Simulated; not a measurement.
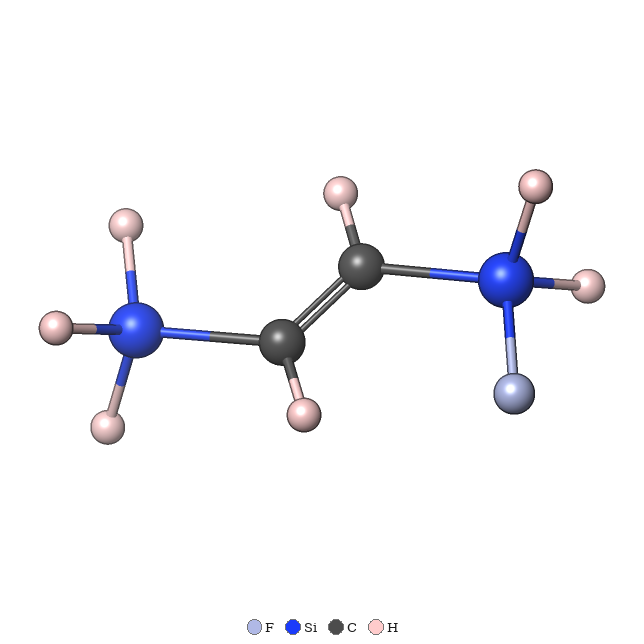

Starting geometry of the run.

The calculation was set up as follows.

```yaml
crystal:
  periodic: [false, false, false]
  atoms:
    - {symbol: F, position_ang: [-1.632329, 2.349084, 0.082421]}
    - {symbol: Si, position_ang: [-0.998433, 1.568724, 1.329248]}
    - {symbol: C, position_ang: [-0.037429, 0.125654, 0.677488]}
    - {symbol: C, position_ang: [0.064944, -0.151710, -0.626974]}
    - {symbol: Si, position_ang: [1.027337, -1.598784, -1.303422]}
    - {symbol: H, position_ang: [-0.125619, 2.515963, 2.067038]}
    - {symbol: H, position_ang: [-2.110625, 1.129895, 2.208938]}
    - {symbol: H, position_ang: [0.466522, -0.524987, 1.394710]}
    - {symbol: H, position_ang: [-0.443173, 0.505916, -1.333336]}
    - {symbol: H, position_ang: [0.134529, -2.500887, -2.079590]}
    - {symbol: H, position_ang: [1.626881, -2.346533, -0.167187]}
    - {symbol: H, position_ang: [2.104395, -1.127533, -2.215133]}
basis:
  gaussian: {orbitals: def2-SVP}
hamiltonian: {xc: {name: BLYP}}
md: {timestep: 1 fs, n_steps: 50, ensemble: nve, temperature: 1500, initial_velocities: maxwell_boltzmann, seed: 634}
```

It was started with:

```sh
dft run in.yaml --threads 4 --pin off --events-out ev --progress --plain --max-ram 10444MiB
```

What the program printed (its end):

```
mean field -20649.03541464 eV, -758.8380550690 hartree, gradient 2.0e-5 eV, S^2 0.000000; 1 other end points of the search recorded, 0 dependent functions left out
the calculation of the forces begins
reference -20649.03580815 eV, -758.8380695302 hartree; 28, 28 occupied and 85, 85 virtual orbitals, 1262 factors
md step    50: t =    50.00 fs  T =   580.4 K  F+E_penalty+E_count = -20649.03541464 eV  E_kin = 0.750242 eV  conserved = -20648.28517260 eV  (31 SCF iters)
Total energy: -20649.03580815 eV, -758.8380695302 hartree
Atom 0 at    -1.663320     2.455890     0.125729 Å, force     0.486363    -0.246047     1.530687 eV/Å
Atom 1 at    -0.961769     1.525729     1.381107 Å, force    -0.845449     2.401330    -0.741661 eV/Å
Atom 2 at    -0.349454     0.138793     0.485905 Å, force     1.008037    -5.157044     0.711730 eV/Å
Atom 3 at     0.057406    -0.169142    -0.785649 Å, force    -0.549510     3.319280     0.350594 eV/Å
Atom 4 at     1.140359    -1.618964    -1.266541 Å, force    -1.416192    -0.444385     3.767238 eV/Å
Atom 5 at     0.272670     2.152302     1.999755 Å, force    -0.367896     0.293197    -0.061530 eV/Å
Atom 6 at    -1.925170     1.216712     2.489288 Å, force    -0.119860     0.039545    -0.224114 eV/Å
Atom 7 at    -0.234773    -0.781287     1.302930 Å, force     0.071970     1.644453    -1.496378 eV/Å
Atom 8 at    -0.140940     0.779143    -1.438219 Å, force     0.455108    -1.544323     0.226815 eV/Å
Atom 9 at     0.283654    -2.726743    -0.657166 Å, force     0.274743    -0.238975    -0.761104 eV/Å
Atom 10 at     2.310192    -1.698544    -0.313785 Å, force     0.283081     0.221726    -0.573193 eV/Å
Atom 11 at     1.308626    -1.491428    -2.622532 Å, force     0.719604    -0.288756    -2.729085 eV/Å
Dipole moment:     0.235599    -0.233818     0.052247 e Å
```

The calculation finished and met its thresholds.

The run behind this (12 atoms in its input) took 26 s on 4 threads of AMD EPYC 9R45. The host was shared, and the program was a development build.
